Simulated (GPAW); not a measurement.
# Settings that the conductance of a Co chain with one bond drawn out by 1.4 Å needs, part 3 of 6

Wanted: a convergence study of zero-bias transport through a Co chain with one bond drawn out by 1.4 Å, with run times.

GPAW 26.7.0; GPAW LCAO, PAW setups; Landauer transmission from Green's functions with principal layers (ASE), zero bias.

So far, conductance (G₀): step 2 (base settings) 0.494; step 3 (6 atoms, SCF mesh 1×1×5) 0.499; step 4 (lead periods between scatterer and principal layer, 8 atoms …) 0.486; step 5 (14 atoms, SCF mesh 1×1×3) 0.501; step 6 (18 atoms, SCF mesh 1×1×2) 0.500.

**8. Varying the width of the vacuum box**

The images of the wire across the vacuum must not overlap or polarise each other.

This step: GPAW LCAO, PAW setups; Landauer transmission from Green's functions with principal layers (ASE), zero bias (GPAW 26.7.0).

System of this step: Co chain with one bond drawn out by 1.4 Å. The cell holds 10 atoms: 10 Co. Cell: a = 5.000 Å, b = 5.000 Å, c = 22.900 Å, α = 90.0°, β = 90.0°, γ = 90.0°. Regions: left lead, 5 atoms (5 Co); right lead, 5 atoms (5 Co). Vacuum lies along a and b. The structure is stacked along c, and the current runs across the ab planes.

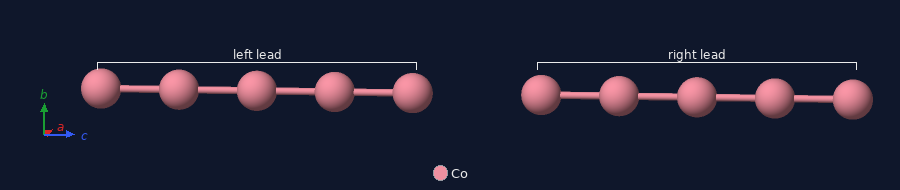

The cell of this step (cobalt pink).

Input file run.py:

```python
import json
import numpy as np
from ase import Atoms
from ase.transport.calculators import TransportCalculator
from gpaw import GPAW, FermiDirac
from gpaw.lcao.tools import get_lcao_hamiltonian
from scipy.linalg import eigh

# The junction with lead layers at both ends, along the third cell vector
device = Atoms(
    ['Co', 'Co', 'Co', 'Co', 'Co', 'Co', 'Co', 'Co', 'Co', 'Co'],
    positions=[
        [2.50000, 2.50000, 1.07500],
        [2.50000, 2.50000, 3.22500],
        [2.50000, 2.50000, 5.37500],
        [2.50000, 2.50000, 7.52500],
        [2.50000, 2.50000, 9.67500],
        [2.50000, 2.50000, 13.22500],
        [2.50000, 2.50000, 15.37500],
        [2.50000, 2.50000, 17.52500],
        [2.50000, 2.50000, 19.67500],
        [2.50000, 2.50000, 21.82500]],
    cell=[[5.0, 0.0, 0.0], [0.0, 5.0, 0.0], [0.0, 0.0, 22.9]],
    pbc=True,
    magmoms=[2.0, 2.0, 2.0, 2.0, 2.0, 2.0, 2.0, 2.0, 2.0, 2.0])

# One principal layer of the lead: the first 3 atoms of the device
lead = Atoms(
    ['Co', 'Co', 'Co'],
    positions=[
        [2.50000, 2.50000, 1.07500],
        [2.50000, 2.50000, 3.22500],
        [2.50000, 2.50000, 5.37500]],
    cell=[[5.0, 0.0, 0.0], [0.0, 5.0, 0.0], [0.0, 0.0, 6.45]],
    pbc=True,
    magmoms=[2.0, 2.0, 2.0])

settings = dict(mode='lcao', basis='szp(dzp)', xc='LDA', h=0.18,
                occupations=FermiDirac(0.1), maxiter=250,
                mixer=dict(beta=0.05, nmaxold=8, weight=100.0),
                convergence=dict(density=0.0001))
energies = np.arange(-2, 2 + 1e-9, 0.05)
eta = 0.0001
n1, n2 = 1, 1
# k and -k transmit alike, so half of the mesh across the current serves
mesh = [(i, j) for i in range(n1) for j in range(n2) if (i, j) <= (-i % n1, -j % n2)]
weights = np.array([1 if (i, j) == (-i % n1, -j % n2) else 2 for i, j in mesh]) / (n1 * n2)

# [... helper functions left out ...]
fermi_lead = ground_state(lead, (1, 1, 18), 'lead.txt')
fermi_device = ground_state(device, (1, 1, 4), 'device.txt')
# [... loop over the mesh left out, but for ...]
        # Shift the lead onto the potential of the device's first layer
        shift = ((H[:, 0, 0] - H0[:, 0, 0]) / S0[0, 0]).real.mean()
# [...]
kT = 8.617333e-5 * 300
bias = [0.1, 0.2, 0.5, 1.0, 1.5, 2.0]
# [... integrals and printing left out ...]
```

On the command line:

```sh
OMP_NUM_THREADS=1 OPENBLAS_NUM_THREADS=1 python run.py
```

The program printed:

```text
basis functions: device 90, principal layer 27
Fermi level: lead 0.8813 eV, device 0.6338 eV; lead shifted by 0.0070 eV
largest coupling past the next layer 3.42e-05 eV, largest misfit of the first layer 0.071 eV
  E-E_F (eV)   T up        T down      [channel counts left out]
    -2.000    5.4910e-01  5.4730e-01
    -1.950    5.4881e-01  5.5345e-01
    -1.900    5.5087e-01  5.5952e-01
    -1.850    5.5376e-01  5.6572e-01
    -1.800    5.5997e-01  5.7668e-01
    -1.750    5.6755e-01  5.8225e-01
    -1.700    5.7639e-01  5.8593e-01
    -1.650    5.8574e-01  5.8910e-01
    -1.600    5.9564e-01  5.9201e-01
    -1.550    6.0491e-01  5.9474e-01
    -1.500    6.1267e-01  5.9732e-01
    -1.450    6.1771e-01  5.9969e-01
    -1.400    6.1860e-01  6.0186e-01
    -1.350    6.1397e-01  6.0384e-01
    -1.300    6.0287e-01  6.0563e-01
    -1.250    5.8534e-01  6.0722e-01
[...]
1.650    4.1390e-01  3.0816e-01
     1.700    4.1195e-01  3.1570e-01
     1.750    4.0995e-01  3.2269e-01
     1.800    4.0789e-01  3.2913e-01
     1.850    4.0578e-01  3.3506e-01
     1.900    4.0363e-01  3.4049e-01
     1.950    4.0144e-01  3.4545e-01
     2.000    3.9920e-01  3.4996e-01
conductance at 300 K: 0.4767 G0 a cell; thermopower 0.7284 uV/K
current from the zero-bias T(E) at 0.1 V: 3.6928 uA
current from the zero-bias T(E) at 0.2 V: 7.3811 uA
current from the zero-bias T(E) at 0.5 V: 18.372 uA
current from the zero-bias T(E) at 1.0 V: 36.119 uA
current from the zero-bias T(E) at 1.5 V: 52.348 uA
current from the zero-bias T(E) at 2.0 V: 67.539 uA
```

The job ended after 52 s (1 thread of Arm Neoverse V2, shared host; peak memory 0.6 GiB).

Numbers from this step:

| Property | Result |
| --- | --- |
| conductance | 0.4767 G₀ |
| largest misfit of the first principal layer | 0.07107 eV |
| shift that aligns the lead | 0.006974 eV |
| basis functions of the junction | 90 |
| transmission at the Fermi level, spin up | 0.4296 |
| transmission at the Fermi level, spin down | 0.5243 |

Each spin. The transmission, zone mean by energy, zero at the Fermi level:

| energy (eV) | T, spin up | T, spin down |
| --- | --- | --- |
| -2.0000 | 0.549 | 0.547 |
| -1.7500 | 0.568 | 0.582 |
| -1.5000 | 0.613 | 0.597 |
| -1.4000 | 0.619 | 0.602 |
| -1.2500 | 0.585 | 0.607 |
| -1.1500 | 0.535 | 0.610 |
| -1.0000 | 0.440 | 0.610 |
| -0.7500 | 0.387 | 0.599 |
| -0.5000 | 0.406 | 0.576 |
| -0.2500 | 0.420 | 0.549 |
| 0.0000 | 0.430 | 0.524 |
| 0.2500 | 0.435 | 0.474 |
| 0.5000 | 0.438 | 0.358 |
| 0.5500 | 0.438 | 0.324 |
| 0.7500 | 0.437 | 0.108 |
| 1.0000 | 0.433 | 0.167 |
| 1.2500 | 0.427 | 0.230 |
| 1.5000 | 0.419 | 0.283 |
| 1.7500 | 0.410 | 0.323 |
| 2.0000 | 0.399 | 0.350 |

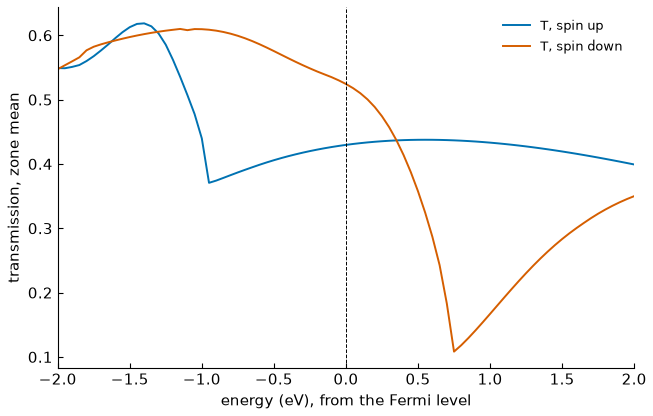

Transmission, zone mean, plotted against energy.

Not self-consistent under bias; the bias window is split evenly. Table of current through one cell, from the zero-bias transmission by bias:

| bias (V) | current through one cell, from the zero-bias transmission (μA) |
| --- | --- |
| 0.100 | 3.69 |
| 0.200 | 7.38 |
| 0.500 | 18.4 |
| 1.000 | 36.1 |
| 1.500 | 52.3 |
| 2.000 | 67.5 |

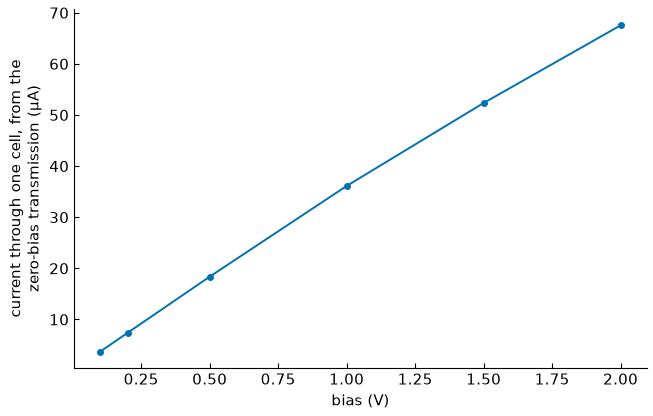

Current through one cell, from the zero-bias transmission, plotted against bias.

The conductance, 0.477 G₀, lies 3.5 % below that of the base run.

**9. Varying the width of the vacuum box, box 6 × 6 Å**

The cell differs from the one that the last finished run ended in (a 5.000 → 6.000 Å, b 5.000 → 6.000 Å).

run.py: that of step 8 with these lines changed.

```diff
@@ -12,13 +12,13 @@
     positions=[
-        [2.50000, 2.50000, 1.07500],
-        [2.50000, 2.50000, 3.22500],
-        [2.50000, 2.50000, 5.37500],
-        [2.50000, 2.50000, 7.52500],
-        [2.50000, 2.50000, 9.67500],
-        [2.50000, 2.50000, 13.22500],
-        [2.50000, 2.50000, 15.37500],
-        [2.50000, 2.50000, 17.52500],
-        [2.50000, 2.50000, 19.67500],
-        [2.50000, 2.50000, 21.82500]],
-    cell=[[5.0, 0.0, 0.0], [0.0, 5.0, 0.0], [0.0, 0.0, 22.9]],
+        [3.00000, 3.00000, 1.07500],
+        [3.00000, 3.00000, 3.22500],
+        [3.00000, 3.00000, 5.37500],
+        [3.00000, 3.00000, 7.52500],
+        [3.00000, 3.00000, 9.67500],
+        [3.00000, 3.00000, 13.22500],
+        [3.00000, 3.00000, 15.37500],
+        [3.00000, 3.00000, 17.52500],
+        [3.00000, 3.00000, 19.67500],
+        [3.00000, 3.00000, 21.82500]],
+    cell=[[6.0, 0.0, 0.0], [0.0, 6.0, 0.0], [0.0, 0.0, 22.9]],
     pbc=True,
@@ -30,6 +30,6 @@
     positions=[
-        [2.50000, 2.50000, 1.07500],
-        [2.50000, 2.50000, 3.22500],
-        [2.50000, 2.50000, 5.37500]],
-    cell=[[5.0, 0.0, 0.0], [0.0, 5.0, 0.0], [0.0, 0.0, 6.45]],
+        [3.00000, 3.00000, 1.07500],
+        [3.00000, 3.00000, 3.22500],
+        [3.00000, 3.00000, 5.37500]],
+    cell=[[6.0, 0.0, 0.0], [0.0, 6.0, 0.0], [0.0, 0.0, 6.45]],
     pbc=True,
```

The program printed:

```text
basis functions: device 90, principal layer 27
Fermi level: lead 0.4159 eV, device 0.2145 eV; lead shifted by 0.0105 eV
largest coupling past the next layer 3.42e-05 eV, largest misfit of the first layer 0.072 eV
  E-E_F (eV)   T up        T down      [channel counts left out]
    -2.000    5.6332e-01  5.4759e-01
    -1.950    5.6170e-01  5.5402e-01
    -1.900    5.6187e-01  5.6035e-01
    -1.850    5.6442e-01  5.6665e-01
    -1.800    5.6768e-01  5.7308e-01
    -1.750    5.7409e-01  5.8387e-01
    -1.700    5.8189e-01  5.9089e-01
    -1.650    5.9106e-01  5.9477e-01
    -1.600    6.0029e-01  5.9823e-01
    -1.550    6.0997e-01  6.0146e-01
    -1.500    6.1871e-01  6.0448e-01
    -1.450    6.2533e-01  6.0720e-01
    -1.400    6.2831e-01  6.0967e-01
    -1.350    6.2599e-01  6.1193e-01
    -1.300    6.1695e-01  6.1400e-01
    -1.250    6.0066e-01  6.1589e-01
[...]
1.650    4.2550e-01  3.1816e-01
     1.700    4.2364e-01  3.2577e-01
     1.750    4.2174e-01  3.3288e-01
     1.800    4.1980e-01  3.3944e-01
     1.850    4.1781e-01  3.4547e-01
     1.900    4.1578e-01  3.5099e-01
     1.950    4.1371e-01  3.5603e-01
     2.000    4.1161e-01  3.6061e-01
conductance at 300 K: 0.48876 G0 a cell; thermopower 0.5702 uV/K
current from the zero-bias T(E) at 0.1 V: 3.7864 uA
current from the zero-bias T(E) at 0.2 V: 7.5701 uA
current from the zero-bias T(E) at 0.5 V: 18.871 uA
current from the zero-bias T(E) at 1.0 V: 37.24 uA
current from the zero-bias T(E) at 1.5 V: 54.096 uA
current from the zero-bias T(E) at 2.0 V: 69.649 uA
```

It took 49 s on 1 thread; peak memory 0.67 GiB.

Numbers from this step:

```yaml
conductance: 0.4888 G₀
largest_misfit_of_the_first_principal_layer: 0.07184 eV
shift_that_aligns_the_lead: 0.01049 eV
transmission_at_the_fermi_level_spin_up: 0.4402
transmission_at_the_fermi_level_spin_down: 0.5377
```

Each spin. Table of transmission, zone mean by energy, zero at the Fermi level:

| energy (eV) | T, spin up | T, spin down |
| --- | --- | --- |
| -2.0000 | 0.563 | 0.548 |
| -1.7500 | 0.574 | 0.584 |
| -1.5000 | 0.619 | 0.604 |
| -1.4000 | 0.628 | 0.610 |
| -1.2500 | 0.601 | 0.616 |
| -1.0500 | 0.489 | 0.622 |
| -1.0000 | 0.453 | 0.620 |
| -0.7500 | 0.397 | 0.614 |
| -0.5000 | 0.416 | 0.591 |
| -0.2500 | 0.431 | 0.562 |
| 0.0000 | 0.440 | 0.538 |
| 0.2500 | 0.446 | 0.497 |
| 0.5000 | 0.448 | 0.390 |
| 0.5500 | 0.448 | 0.356 |
| 0.7500 | 0.447 | 0.110 |
| 1.0000 | 0.444 | 0.171 |
| 1.2500 | 0.438 | 0.238 |
| 1.5000 | 0.431 | 0.293 |
| 1.7500 | 0.422 | 0.333 |
| 2.0000 | 0.412 | 0.361 |

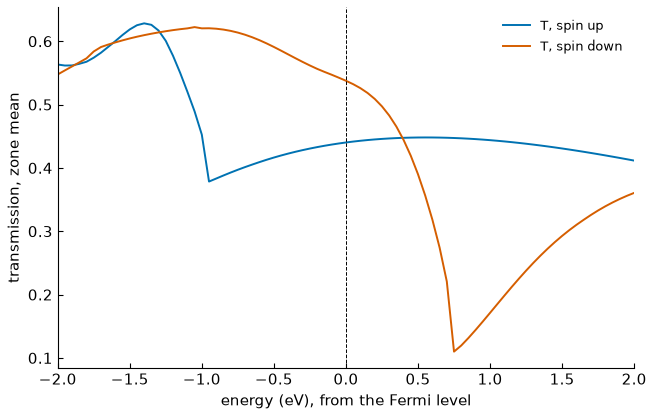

Transmission, zone mean against energy.

Not self-consistent under bias; the bias window is split evenly. Current through one cell, from the zero-bias transmission against bias:

| bias (V) | current through one cell, from the zero-bias transmission (μA) |
| --- | --- |
| 0.100 | 3.79 |
| 0.200 | 7.57 |
| 0.500 | 18.9 |
| 1.000 | 37.2 |
| 1.500 | 54.1 |
| 2.000 | 69.6 |

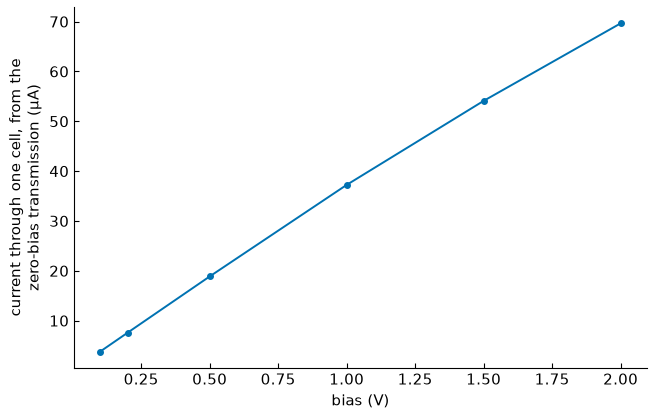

Current through one cell, from the zero-bias transmission against bias.

The conductance, 0.489 G₀, lies 1.0 % below that of the base run.

**10. Varying the width of the vacuum box, box 7.5 × 7.5 Å**

The cell differs from the one that the last finished run ended in (a 6.000 → 7.500 Å, b 6.000 → 7.500 Å).

run.py: that of step 9 with these lines changed.

```diff
@@ -12,13 +12,13 @@
     positions=[
-        [3.00000, 3.00000, 1.07500],
-        [3.00000, 3.00000, 3.22500],
-        [3.00000, 3.00000, 5.37500],
-        [3.00000, 3.00000, 7.52500],
-        [3.00000, 3.00000, 9.67500],
-        [3.00000, 3.00000, 13.22500],
-        [3.00000, 3.00000, 15.37500],
-        [3.00000, 3.00000, 17.52500],
-        [3.00000, 3.00000, 19.67500],
-        [3.00000, 3.00000, 21.82500]],
-    cell=[[6.0, 0.0, 0.0], [0.0, 6.0, 0.0], [0.0, 0.0, 22.9]],
+        [3.75000, 3.75000, 1.07500],
+        [3.75000, 3.75000, 3.22500],
+        [3.75000, 3.75000, 5.37500],
+        [3.75000, 3.75000, 7.52500],
+        [3.75000, 3.75000, 9.67500],
+        [3.75000, 3.75000, 13.22500],
+        [3.75000, 3.75000, 15.37500],
+        [3.75000, 3.75000, 17.52500],
+        [3.75000, 3.75000, 19.67500],
+        [3.75000, 3.75000, 21.82500]],
+    cell=[[7.5, 0.0, 0.0], [0.0, 7.5, 0.0], [0.0, 0.0, 22.9]],
     pbc=True,
@@ -30,6 +30,6 @@
     positions=[
-        [3.00000, 3.00000, 1.07500],
-        [3.00000, 3.00000, 3.22500],
-        [3.00000, 3.00000, 5.37500]],
-    cell=[[6.0, 0.0, 0.0], [0.0, 6.0, 0.0], [0.0, 0.0, 6.45]],
+        [3.75000, 3.75000, 1.07500],
+        [3.75000, 3.75000, 3.22500],
+        [3.75000, 3.75000, 5.37500]],
+    cell=[[7.5, 0.0, 0.0], [0.0, 7.5, 0.0], [0.0, 0.0, 6.45]],
     pbc=True,
```

The program printed:

```text
basis functions: device 90, principal layer 27
Fermi level: lead -0.2513 eV, device -0.4087 eV; lead shifted by 0.0126 eV
largest coupling past the next layer 3.42e-05 eV, largest misfit of the first layer 0.074 eV
  E-E_F (eV)   T up        T down      [channel counts left out]
    -2.000    5.7298e-01  5.5356e-01
    -1.950    5.7086e-01  5.6014e-01
    -1.900    5.7035e-01  5.6663e-01
[...]
1.950    4.1983e-01  3.6089e-01
     2.000    4.1774e-01  3.6546e-01
conductance at 300 K: 0.49489 G0 a cell; thermopower 0.5447 uV/K
current from the zero-bias T(E) at 0.1 V: 3.834 uA
current from the zero-bias T(E) at 0.2 V: 7.6659 uA
current from the zero-bias T(E) at 0.5 V: 19.12 uA
current from the zero-bias T(E) at 1.0 V: 37.782 uA
current from the zero-bias T(E) at 1.5 V: 54.906 uA
current from the zero-bias T(E) at 2.0 V: 70.631 uA
```

Elapsed: 55 s, on 1 thread; peak memory 0.9 GiB.

The conductance, 0.495 G₀, lies 0.2 % above that of the base run.

**11. Width of the vacuum box, box 11 × 11 Å**

The cell differs from the one that the last finished run ended in (a 7.500 → 11.000 Å, b 7.500 → 11.000 Å).

run.py: that of step 10 with these lines changed.

```diff
@@ -12,13 +12,13 @@
     positions=[
-        [3.75000, 3.75000, 1.07500],
-        [3.75000, 3.75000, 3.22500],
-        [3.75000, 3.75000, 5.37500],
-        [3.75000, 3.75000, 7.52500],
-        [3.75000, 3.75000, 9.67500],
-        [3.75000, 3.75000, 13.22500],
-        [3.75000, 3.75000, 15.37500],
-        [3.75000, 3.75000, 17.52500],
-        [3.75000, 3.75000, 19.67500],
-        [3.75000, 3.75000, 21.82500]],
-    cell=[[7.5, 0.0, 0.0], [0.0, 7.5, 0.0], [0.0, 0.0, 22.9]],
+        [5.50000, 5.50000, 1.07500],
+        [5.50000, 5.50000, 3.22500],
+        [5.50000, 5.50000, 5.37500],
+        [5.50000, 5.50000, 7.52500],
+        [5.50000, 5.50000, 9.67500],
+        [5.50000, 5.50000, 13.22500],
+        [5.50000, 5.50000, 15.37500],
+        [5.50000, 5.50000, 17.52500],
+        [5.50000, 5.50000, 19.67500],
+        [5.50000, 5.50000, 21.82500]],
+    cell=[[11.0, 0.0, 0.0], [0.0, 11.0, 0.0], [0.0, 0.0, 22.9]],
     pbc=True,
@@ -30,6 +30,6 @@
     positions=[
-        [3.75000, 3.75000, 1.07500],
-        [3.75000, 3.75000, 3.22500],
-        [3.75000, 3.75000, 5.37500]],
-    cell=[[7.5, 0.0, 0.0], [0.0, 7.5, 0.0], [0.0, 0.0, 6.45]],
+        [5.50000, 5.50000, 1.07500],
+        [5.50000, 5.50000, 3.22500],
+        [5.50000, 5.50000, 5.37500]],
+    cell=[[11.0, 0.0, 0.0], [0.0, 11.0, 0.0], [0.0, 0.0, 6.45]],
     pbc=True,
```

The program printed:

```text
basis functions: device 90, principal layer 27
Fermi level: lead -0.9999 eV, device -1.1165 eV; lead shifted by 0.0178 eV
largest coupling past the next layer 3.42e-05 eV, largest misfit of the first layer 0.080 eV
  E-E_F (eV)   T up        T down      [channel counts left out]
    -2.000    5.7331e-01  5.5574e-01
    -1.950    5.7103e-01  5.6226e-01
    -1.900    5.7030e-01  5.6869e-01
[...]
1.950    4.1993e-01  3.6086e-01
     2.000    4.1785e-01  3.6548e-01
conductance at 300 K: 0.49305 G0 a cell; thermopower 0.539 uV/K
current from the zero-bias T(E) at 0.1 V: 3.8199 uA
current from the zero-bias T(E) at 0.2 V: 7.6381 uA
current from the zero-bias T(E) at 0.5 V: 19.058 uA
current from the zero-bias T(E) at 1.0 V: 37.684 uA
current from the zero-bias T(E) at 1.5 V: 54.797 uA
current from the zero-bias T(E) at 2.0 V: 70.575 uA
```

It took 74 s on 1 thread; peak memory 1.7 GiB.

The conductance equals that of the base run to 0.2 %.

(Part 3 of 6 ends here.)

[Logs are printed without paths, hosts, clocks, repeated set-up lines and the standing remarks that a program may print on its own settings, such as how far it seeks lower states.]

[Hosts, paths, dates, database ids (printed as entryN), source tags and the programs' standing remarks are cut or masked in the printed files.]
